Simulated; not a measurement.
## Electronic structure of Ca₂PtS₃ in real space

Input file:

```
crystal:
  lattice:
    - [4.2525701962, 0.0, 0.0]
    - [-2.1262850981, 3.6828338213, 0.0]
    - [0.0, 0.0, 7.4378471398]
  atoms:
    - { symbol: Ca, position: [0.6666666667, 0.3333333333, 0.2634982133] }
    - { symbol: Ca, position: [0.6666666667, 0.3333333333, 0.7365017867] }
    - { symbol: Pt, position: [0.0, 0.0, 0.0] }
    - { symbol: S, position: [0.0, 0.0, 0.5] }
    - { symbol: S, position: [0.3333333333, 0.6666666667, 0.0] }
    - { symbol: S, position: [0.3333333333, 0.6666666667, 0.5] }
kpoints:
  mp_grid: { grid: [12, 12, 4] }
  band_path:
    path:
      - [0.0, 0.0, 0.0]
      - [0.5, 0.0, 0.0]
      - [0.3333333333, 0.3333333333, 0.0]
      - [0.0, 0.0, 0.5]
      - [0.5, 0.0, 0.5]
      - [0.3333333333, 0.3333333333, 0.5]
    npoints: 1
hamiltonian:
  xc: r2scan
  dispersion: rvv10
scf:
  occupations: { method: fermi_dirac, width: 0.03 }
  n_extra_bands: 5
output:
  forces: true
  stress: true
  eigenvalues: true
  write_density: true
  write_potential: true
  elf: true
  volumetric_format: npy
```

Command:

```sh
dft run input.yaml --threads 2 --pin off --max-ram 2211MiB --backend cpu --events-out ev --progress --plain --runs-dir out
```

Below, planes, directions and counts refer to the conventional cell (a = 4.25 Å, b = 4.25 Å, c = 7.44 Å, α = 90.00°, β = 90.00°, γ = 120.00°).

Space group P-6m2; a cell that goes back to a database of computed crystals (as listed there, or changed since), not necessarily the ambient phase; started from the Ce2CuGe3-187 prototype, which need not be the ambient phase.

Level of theory: DFT, r2SCAN+rVV10, plane waves, PAW.

The density is the valence pseudo-density of a PAW calculation; it isn't the true density close to the nuclei.

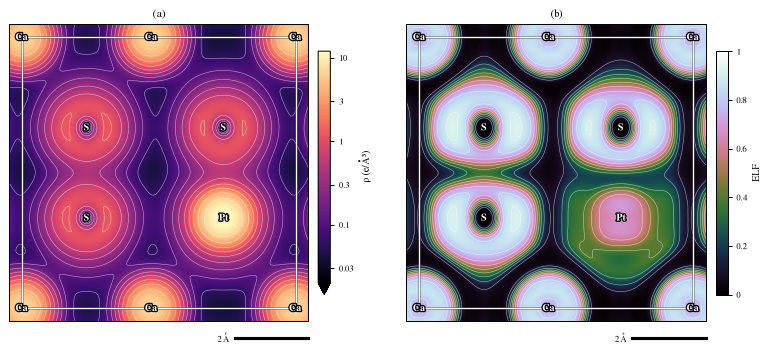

Figure 1. (a) valence charge density (pseudo); (b) ELF on the (110) plane of the conventional cell.

> What do the fields say about this system?

The plane passes through Ca, Pt and S nuclei. Pt–S (2.46 Å): ρ at the midpoint is about 0.55 e/Å³; the ELF peaks at about 0.80 in the valence shell of S, 0.8 Å from its nucleus, and drops to about 0.20 between the two atoms. Ca–S (3.02 Å): the density is about 0.14 e/Å³ at the midpoint, with its minimum of 0.12 e/Å³ about 1.4 Å from Ca; the ELF peaks at about 0.85 in the valence shell of S, 0.8 Å from its nucleus, and drops to about 0.05 between the two atoms: a largely ionic contact. Ca–S (3.14 Å): ρ is about 0.11 e/Å³ halfway, with its minimum of 0.09 e/Å³ about 1.4 Å from Ca; the ELF peaks at about 0.85 in the valence shell of S, 0.8 Å from its nucleus, and drops to about 0.05 between the two atoms (a largely ionic contact). Between the atoms the lowest density in this plane is 0.04 e/Å³. The features right at Ca and Pt lie inside the PAW spheres, where the map follows smoothed inner orbitals and isn't to be read closely.

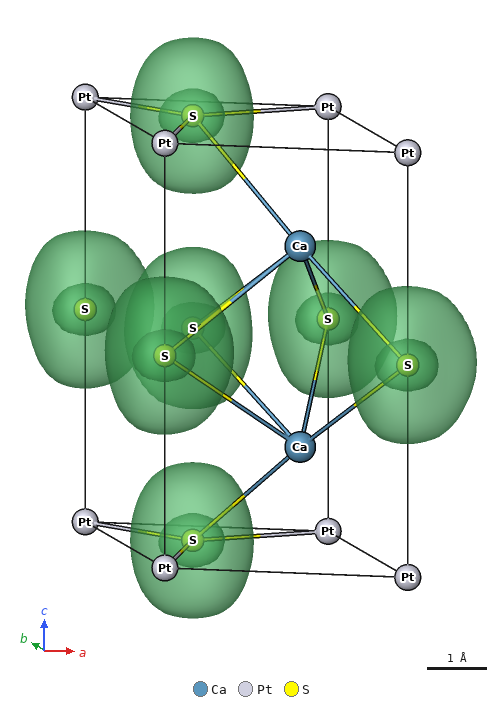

Figure 2. Isosurface of the ELF at 0.65 (green), seen slightly off an axis. Core shells and regions of very low density are left out. Sticks mark near contacts.

> Where are the electrons localised?

At this value the surface marks out three regions wrapped around S (the valence shell of each), counted in one cell of 6 atoms. Regions shared between cells count once.

Timing: the r2SCAN+rVV10 single point behind this (6 atoms in its input) took 40 s of wall time on 2 threads of Arm Neoverse V1, with a peak memory of 0.79 GiB. The host was shared with other jobs. The program was a development build.
